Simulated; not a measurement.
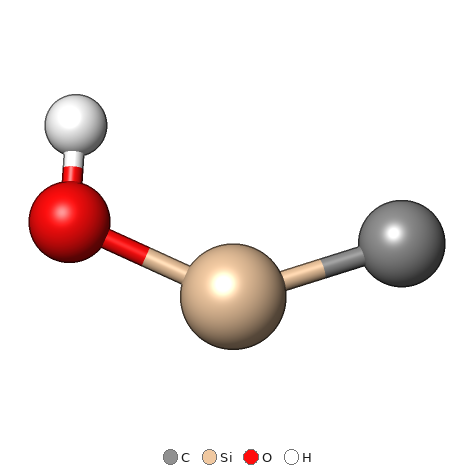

Charge −1, singlet. The computed structure is the end point of a PBE0-D4/def2-TZVPD optimisation. No frequency run is at hand to confirm it as a minimum. Level of theory: RKS PBE0-D4/def2-TZVPPD.

Computed properties:

The species is CHOSi(-).
- HOMO energy (Kohn–Sham orbital): −0.25 eV

The PBE0-D4/def2-TZVPPD run behind this (4 atoms in its input) needed 1.1 s of wall time on 2 threads of Arm Neoverse V2. The host was shared, so the time is rough. The program was a development build.
